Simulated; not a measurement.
```yaml
crystal:
  lattice:
    - [3.34700, 0.00000, 0.00000]
    - [-1.67350, 2.89859, 0.00000]
    - [0.00000, 0.00000, 32.00000]
  atoms:
    - { symbol: Nb, position: [0.00000, 0.00000, 0.50570] }
    - { symbol: S, position: [0.33333, 0.66667, 0.55004] }
    - { symbol: Te, position: [0.66667, 0.33333, 0.44426] }
```

Not relaxed (largest force 1.0 eV/Å); computed without spin polarisation.

Computed with an electronic-structure code, DFT PBE+D3(BJ), scalar-relativistic, plane waves, PAW.

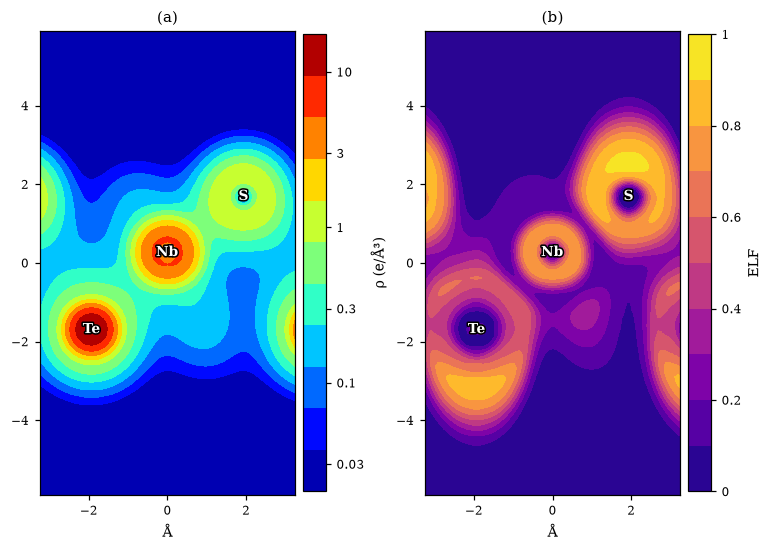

NbTeS (slab). (a) valence electron density; (b) electron localisation function on the (110) plane of the calculation cell, a cut from vacuum to vacuum.

The density is the valence pseudo-density of a PAW calculation; it isn't the true density close to the nuclei.

**What does the map show?**

Atoms in the plane: Nb, S and Te.
Nb–S (2.40 Å): ρ at the midpoint is about 0.58 e/Å³; the ELF peaks at about 0.85 in the valence shell of S, 0.8 Å from its nucleus, and is about 0.40 at the midpoint.
Nb–Te (2.76 Å): the density is about 0.4 e/Å³ at the midpoint; the ELF is about 0.45 at the midpoint.
The density dies away to nearly zero in the vacuum.
The features right at Nb lie inside the PAW spheres, where the map follows smoothed inner orbitals and isn't to be read closely.

Timing: the PBE+D3(BJ) single point behind this (3 atoms in its input) took 24 s of wall time on one thread of Arm Neoverse V2, with a peak memory of 0.52 GiB. Command: `dft run input.yaml --threads 1 --pin off --max-ram 3072MiB --backend cpu --events-out ev --progress --plain --runs-dir out`. The host was shared with other jobs. The program was a development build.
